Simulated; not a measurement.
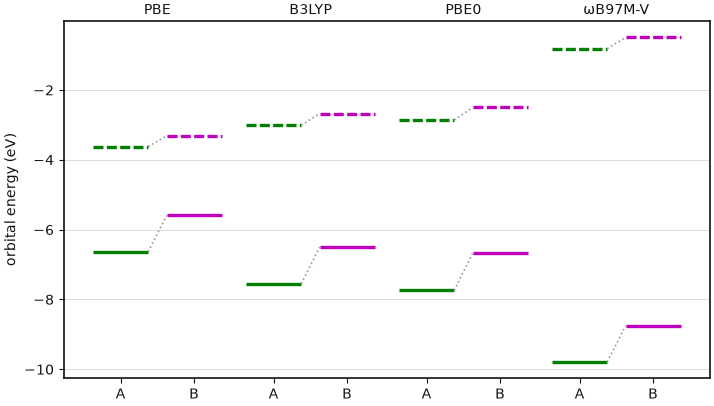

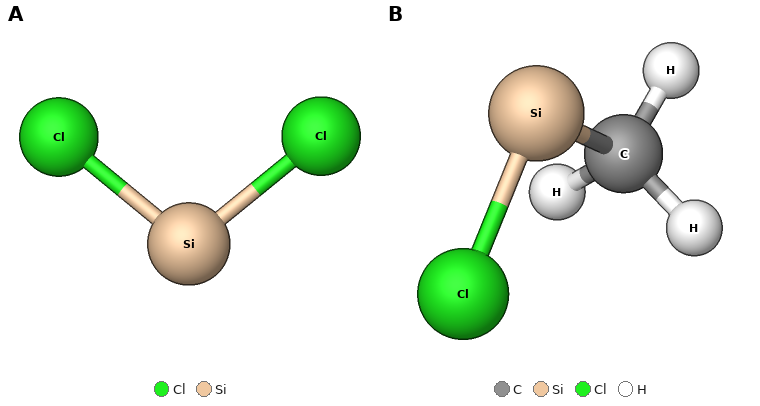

One change: A, SiCl₂ (SMILES Cl[Si]Cl), becomes B, CH₃ClSi (SMILES C[Si]Cl). Cl on Si is replaced by CH₃. HOMO (solid) and LUMO (dashed) computed in def2-TZVPP at PBE0-D4/def2-TZVP geometries, both minima by their frequencies, gas phase.

**What does the change do to HOMO and LUMO?**

PBE: the HOMO rises by 1.04 eV, the LUMO rises by 0.31 eV, and the separation goes from 3.01 to 2.28 eV. B3LYP: the HOMO rises by 1.05 eV, the LUMO rises by 0.33 eV, and the separation goes from 4.54 to 3.82 eV. PBE0: the HOMO rises by 1.06 eV, the LUMO rises by 0.36 eV, and the separation goes from 4.88 to 4.18 eV. ωB97M-V: the HOMO rises by 1.04 eV, the LUMO rises by 0.32 eV, and the separation goes from 8.97 to 8.26 eV.

**Do the functionals agree on the effect?**

They agree on the direction for both levels; the HOMO shift lies between 1.04 and 1.06 eV and the LUMO shift between 0.31 and 0.36 eV, while the separations themselves differ by up to 6.0 eV between functionals.
